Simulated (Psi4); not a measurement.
**KNH2 (SMILES [NH2][K]) at 5 levels**

We compute a comparison of 5 runs (HF/6-31G*, KMLYP/pcseg-0, B3LYP/6-31G*, OMP3/aug-pcseg-0, EP2/6-311G**) of KNH2. 

The calculation is run with Psi4 1.11.

4 further runs of the same task are left out: 4 set aside as unsound or not needed.

## (1) The system as given

KNH2: 4 atoms, total charge 0, spin state singlet. As SMILES, `[NH2][K]`. Geometry: relaxed at PBE0-D4/def2-TZVP.

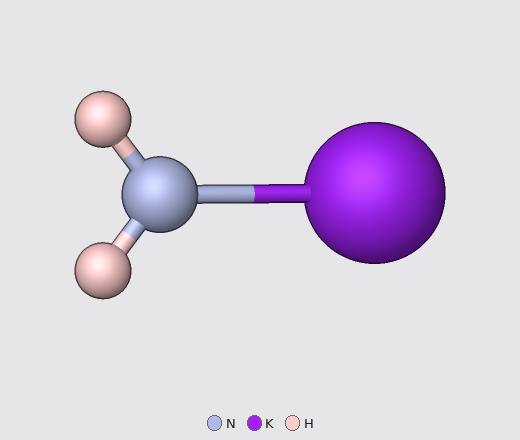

The structure, seen from a chosen angle (nitrogen light blue, potassium purple, hydrogen pink).

## (2) The energy at HF/6-31G(d) (spherical functions) (run 1)

Contents of h2kn.xyz:

```xyz
4
H2KN
N     -0.218900     0.035500    -0.153100
K      1.762300    -0.394400     1.107100
H     -1.148700    -0.357700    -0.023700
H     -0.339300     0.656400    -0.950600
```

Contents of run_ase.py:

```python
import numpy as np
from ase.calculators.psi4 import Psi4
from ase.io import read

atoms = read('h2kn.xyz')
calc = Psi4(atoms=atoms, method='scf', basis='6-31G*', memory='1600MB', num_threads=1, charge=0, multiplicity=1, label='h2kn')
calc.psi4.set_options({'puream': True, 'e_convergence': 1e-09, 'd_convergence': 1e-08, 'scf_type': 'pk'})
atoms.calc = calc

print(f'energy: {atoms.get_potential_energy():.6f} eV')
```

Started as:

```sh
$ python run_ase.py
```

h2kn.dat:

```text
[...]
  Running in c1 symmetry.
[...]
  Nuclear repulsion =   43.533290780549933
[...]
  Multiplicity = 1
[...]
  Nalpha       = 14
  Nbeta        = 14
[...]
    Number of basis functions: 40
[...]
   @RHF iter   1:  -654.50041690149328   -5.90695e-01   1.51907e-02 ADIIS/DIIS
[...]
   @RHF iter  11:  -654.68356270339643   -1.13687e-13   1.71297e-09 DIIS
[...]
    Orbital Energies [Eh]
    ---------------------
    Doubly Occupied:
       1A   -133.469856     2A    -15.370036     3A    -14.443309
       4A    -11.473426     5A    -11.473292     6A    -11.472399
       7A     -1.707369     8A     -0.945239     9A     -0.918667
      10A     -0.917368    11A     -0.890858    12A     -0.459874
      13A     -0.321895    14A     -0.221680
[...]
  @RHF Final Energy:  -654.68356270339643
   => Energetics <=
    Nuclear Repulsion Energy =             43.5332907805499332
    One-Electron Energy =                -988.2631678341919041
    Two-Electron Energy =                 290.0463143502455523
    Total Energy =                       -654.6835627033964329
[...]
 Multipole Moments:
 ------------------------------------------------------------------------------------
     Multipole            Electronic (a.u.)      Nuclear  (a.u.)        Total (a.u.)
 ------------------------------------------------------------------------------------
 L = 1.  Multiply by 2.5417464519 to convert [e a0] to [Debye]
 Dipole X            :          6.6365843           -4.1199323            2.5166520
 Dipole Y            :         -1.4400207            0.8938149           -0.5462058
 Dipole Z            :          4.2215003           -2.6206855            1.6008148
 Magnitude           :                                                    3.0322411
[...]
```

The script printed:

```text
energy: -17814.847149 eV
```

Run time: 1.5 s. Hardware: 1 thread of Intel Xeon 6975P-C (Granite Rapids), shared host; peak memory 0.25 GiB.

## (3) The energy at KMLYP/pcseg-0 (density fitting, IEF-PCM n-heptane) (run 2)

Contents of job.py:

```python
import psi4

psi4.set_memory('1600 MB')
psi4.set_num_threads(1)
psi4.set_output_file('output.dat', False)

geom = psi4.geometry("""
0 1
N     -0.41366105     0.06708528    -0.28931707
K      3.33026435    -0.74530798     2.09211579
H     -2.17072840    -0.67595503    -0.04478651
H     -0.64118407     1.24041623    -1.79637365
units au
symmetry c1
""")

psi4.set_options({
    'pcm': True,
})
psi4.pcm_helper("""
  Units = Angstrom
  Medium {
    SolverType = IEFPCM
    Solvent = C7H16
  }
  Cavity {
    Type = GePol
    RadiiSet = UFF
    Scaling = False
    Area = 0.3
    Mode = Implicit
  }
""")

e, wfn = psi4.energy('kmlyp/pcseg-0', molecule=geom, return_wfn=True)
print('E =', round(e, 9))
```

Started as:

```sh
$ python job.py
```

output.dat:

```text
[...]
  Running in c1 symmetry.
[...]
  Nuclear repulsion =   43.533290813880335
[...]
  Multiplicity = 1
[...]
  Nalpha       = 14
  Nbeta        = 14
[...]
    Number of basis functions: 32
[...]
   @DF-RKS iter   1:  -653.68553101535053   -4.47027e-01   2.28523e-02 DIIS/ADIIS
[...]
   @DF-RKS iter   8:  -653.92324863907083   -1.64960e-08   2.73419e-07 DIIS
[...]
    Orbital Energies [Eh]
    ---------------------
    Doubly Occupied:
       1A   -131.435100     2A    -14.657712     3A    -13.744575
       4A    -11.148484     5A    -11.148190     6A    -11.147501
       7A     -1.510905     8A     -0.831153     9A     -0.747294
      10A     -0.745812    11A     -0.735750    12A     -0.427267
      13A     -0.272223    14A     -0.195974
[...]
  @DF-RKS Final Energy:  -653.92324863907083
   => Energetics <=
    Nuclear Repulsion Energy =             43.5332908138803347
    One-Electron Energy =                -984.5811941956885676
    Two-Electron Energy =                 305.3822995248564780
    DFT Exchange-Correlation Energy =     -18.2364453206491461
    Empirical Dispersion Energy =           0.0000000000000000
    VV10 Nonlocal Energy =                  0.0000000000000000
    PCM Polarization Energy =              -0.0211994614699565
    Total Energy =                       -653.9232486390708345
[...]
 Multipole Moments:
 ------------------------------------------------------------------------------------
     Multipole            Electronic (a.u.)      Nuclear  (a.u.)        Total (a.u.)
 ------------------------------------------------------------------------------------
 L = 1.  Multiply by 2.5417464519 to convert [e a0] to [Debye]
 Dipole X            :          6.4302152           -4.1199323            2.3102830
 Dipole Y            :         -1.3952681            0.8938149           -0.5014532
 Dipole Z            :          4.0902208           -2.6206855            1.4695353
 Magnitude           :                                                    2.7835942
[...]
```

The script printed:

```text
E = -653.923248639
```

Run time: 2 s. Hardware: 1 thread of Intel Xeon 6975P-C (Granite Rapids), shared host; peak memory 0.29 GiB.

Run 3 isn't shown in full; the table further down has it.

## (4) Energy and gradient at OMP3/aug-pcseg-0 (run 4)

h2kn.xyz is that of step 2.

Contents of job.py:

```python
import psi4

psi4.set_memory('1600 MB')
psi4.set_num_threads(1)
psi4.core.set_output_file('run.log', False)

with open('h2kn.xyz') as f:
    atoms = ''.join(f.readlines()[2:])
m = psi4.geometry('0 1\n' + atoms + 'no_reorient\nno_com')

psi4.set_options({
    'basis': 'aug-pcseg-0',
    'scf_type': 'pk',
    'mp_type': 'conv',
})

energy_value = psi4.gradient('omp3', molecule=m)
print('gradient / Eh bohr^-1')
print(energy_value.np.round(6))
```

Started as:

```sh
$ python job.py
```

run.log:

```text
[...]
  Running in c1 symmetry.
[...]
  Nuclear repulsion =   43.533290780549933
[...]
  Multiplicity = 1
[...]
  Nalpha       = 14
  Nbeta        = 14
[...]
    Number of basis functions: 47
[...]
   @RHF iter   1:  -653.16354681750647   -5.42636e-01   1.48162e-02 ADIIS/DIIS
[...]
   @RHF iter  13:  -653.39272134940359    0.00000e+00   4.46745e-11 DIIS
[...]
    Orbital Energies [Eh]
    ---------------------
    Doubly Occupied:
       1A   -133.708988     2A    -15.399882     3A    -14.466786
       4A    -11.699049     5A    -11.698923     6A    -11.698380
       7A     -1.719567     8A     -0.958619     9A     -0.869849
      10A     -0.868614    11A     -0.856151    12A     -0.484628
      13A     -0.340976    14A     -0.245900
[...]
  @RHF Final Energy:  -653.39272134940359
   => Energetics <=
    Nuclear Repulsion Energy =             43.5332907805499332
    One-Electron Energy =                -983.8194012871103951
    Two-Electron Energy =                 286.8933891571568324
    Total Energy =                       -653.3927213494037005
[...]
 Multipole Moments:
 ------------------------------------------------------------------------------------
     Multipole            Electronic (a.u.)      Nuclear  (a.u.)        Total (a.u.)
 ------------------------------------------------------------------------------------
 L = 1.  Multiply by 2.5417464519 to convert [e a0] to [Debye]
 Dipole X            :        -55.0508422           57.5674829            2.5166406
 Dipole Y            :         12.5805570          -13.1267936           -0.5462365
 Dipole Z            :        -34.2830422           35.8838204            1.6007783
 Magnitude           :                                                    3.0322179
[...]
	SCS-MP2 Total Energy (a.u.)        :  -653.55738596773153
	SOS-MP2 Total Energy (a.u.)        :  -653.55601079149153
[...]
	MP3 Total Energy (a.u.)            :  -653.56361833900314
[...]
	SCS-OMP3 Total Energy (a.u.)       :  -653.56097072252703
	SOS-OMP3 Total Energy (a.u.)       :  -653.55939659554792
[...]
	OMP3 Total Energy (a.u.)           :  -653.56361833900314
[...]
```

The script printed:

```text
gradient / Eh bohr^-1
[[-0.010027  0.002142 -0.006334]
 [-0.002744  0.000594 -0.001745]
 [ 0.016001  0.010654 -0.006942]
 [-0.00323  -0.013391  0.015021]]
```

Wall time 5.7 s (1 thread of Intel Xeon 6975P-C (Granite Rapids), shared host); peak memory 0.25 GiB.

## (5) Ionisation and attachment energies at EP2/6-311G(d,p) (sfX2C, density fitting) (run 5)

h2kn.xyz is that of step 4.

Contents of run.py:

```python
import psi4

psi4.set_memory('1600 MB')
psi4.set_num_threads(1)
psi4.set_output_file('output.dat', False)

with open('h2kn.xyz') as f:
    atoms = ''.join(f.readlines()[2:])
geom = psi4.geometry('0 1\n' + atoms + '')

psi4.set_options(dict(scf_type='df', ep2_num_ip=3, ep2_num_ea=1, relativistic='x2c'))

energy_value, wavefunction = psi4.energy('ep2/6-311G**', return_wfn=True)
print(f'ep2/6-311G** energy: {energy_value:.10f} Eh')
for k, v in sorted(psi4.core.scalar_variables().items()):
    print(f'{k:45s} {v:18.10f}')
```

Started as:

```sh
$ python run.py
```

output.dat:

```text
[...]
  Running in c1 symmetry.
[...]
  Nuclear repulsion =   43.533290780549933
[...]
  Multiplicity = 1
[...]
  Nalpha       = 14
  Nbeta        = 14
[...]
    Number of basis functions: 69
[...]
    WARNING: The X2C and Dirac Hamiltonians have substatially different eigenvalues!
             This is probably caused by the recontraction of the basis set.
[...]
   @DF-RHF iter   1:  -656.66754724007376   -8.25735e-01   1.01422e-02 DIIS/ADIIS
[...]
   @DF-RHF iter  11:  -656.87012317595361   -9.89075e-12   9.91418e-09 DIIS
[...]
    Orbital Energies [Eh]
    ---------------------
    Doubly Occupied:
       1A   -133.983853     2A    -15.372600     3A    -14.552698
       4A    -11.480109     5A    -11.480003     6A    -11.479930
       7A     -1.716043     8A     -0.949713     9A     -0.914898
      10A     -0.913877    11A     -0.891300    12A     -0.463931
      13A     -0.330048    14A     -0.231620
[...]
  @DF-RHF Final Energy:  -656.87012317595361
   => Energetics <=
    Nuclear Repulsion Energy =             43.5332907805499332
    One-Electron Energy =                -991.2855812808396649
    Two-Electron Energy =                 290.8821673243361374
    Total Energy =                       -656.8701231759536086
[...]
 Multipole Moments:
 ------------------------------------------------------------------------------------
     Multipole            Electronic (a.u.)      Nuclear  (a.u.)        Total (a.u.)
 ------------------------------------------------------------------------------------
 L = 1.  Multiply by 2.5417464519 to convert [e a0] to [Debye]
 Dipole X            :          6.5959489           -4.1199323            2.4760166
 Dipole Y            :         -1.4311967            0.8938149           -0.5373818
 Dipole Z            :          4.1956442           -2.6206855            1.5749587
 Magnitude           :                                                    2.9832755
[...]
```

The script printed:

```text
ep2/6-311G** energy: -0.0043793929 Eh
CURRENT ENERGY                                     -0.0043793929
CURRENT REFERENCE ENERGY                         -656.8701231760
DD SOLVATION ENERGY                                 0.0000000000
EP2 12A ENERGY                                     -0.3991243721
EP2 13A ENERGY                                     -0.2534634584
EP2 14A ENERGY                                     -0.1570742790
EP2 15A ENERGY                                     -0.0043793929
EP2 IONIZATION POTENTIAL                           -0.0043793929
HF KINETIC ENERGY                                 660.2743059813
HF POTENTIAL ENERGY                             -1317.1444291572
HF TOTAL ENERGY                                  -656.8701231760
HF VIRIAL RATIO                                     1.9948442901
NUCLEAR REPULSION ENERGY                           43.5332907805
ONE-ELECTRON ENERGY                              -991.2855812808
PCM POLARIZATION ENERGY                             0.0000000000
PE ENERGY                                           0.0000000000
SCF ITERATION ENERGY                             -656.8701231760
SCF ITERATIONS                                     11.0000000000
SCF TOTAL ENERGY                                 -656.8701231760
TWO-ELECTRON ENERGY                               290.8821673243
```

Wall time 1.5 s (1 thread of Intel Xeon 6975P-C (Granite Rapids), shared host); peak memory 0.21 GiB.

## (6) All runs side by side

| run | level | integrals | integral approximation | energy (Eh) | dipole moment (D) | HOMO energy (eV) | LUMO energy (eV) | wall time |
| --- | --- | --- | --- | --- | --- | --- | --- | --- |
| 1 | HF/6-31G* (spherical functions) | pk | none | -654.683563 | 7.71 | -6.03 | -0.02 | 1.5 s |
| 2 | KMLYP/pcseg-0 (density fitting, IEF-PCM n-heptane) | df | program's default | -653.923249 | 7.08 | -5.33 | -0.30 | 2 s |
| 3 | B3LYP/6-31G* (spherical functions) | pk | none | -655.817204 | 6.41 | -2.87 | -1.37 | 4.5 s |
| 4 | OMP3/aug-pcseg-0 | pk | none | -653.563618 | – | -6.69 | -0.15 | 5.7 s |
| 5 | EP2/6-311G** (sfX2C, density fitting) | df | program's default | -656.870123 | – | -6.30 | -0.01 | 1.5 s |

## (7) What came out

```
                                    quantity          value
    run 5: ground-state or mean-field energy  -656.87012 Eh
  run 5: HOMO energy (Hartree–Fock orbitals)       -6.30 eV
  run 5: LUMO energy (Hartree–Fock orbitals)       -0.01 eV
run 5: HOMO–LUMO gap (Hartree–Fock orbitals)        6.29 eV
```

What this shows: Over runs 1, 2, 3 the dipole moment (its size) runs from 6.41 D (B3LYP/6-31G*) to 7.71 D (HF/6-31G*). Over runs 1, 2, 3 the HOMO–LUMO gap runs from 1.50 eV (B3LYP/6-31G*) to 6.01 eV (HF/6-31G*). Exact exchange widens orbital gaps. Totals of different functionals can't be ranked against each other. Some runs of one species differ in core potentials or relativity; totals across that change don't compare. All runs together took 15 s, the longest 5.7 s.
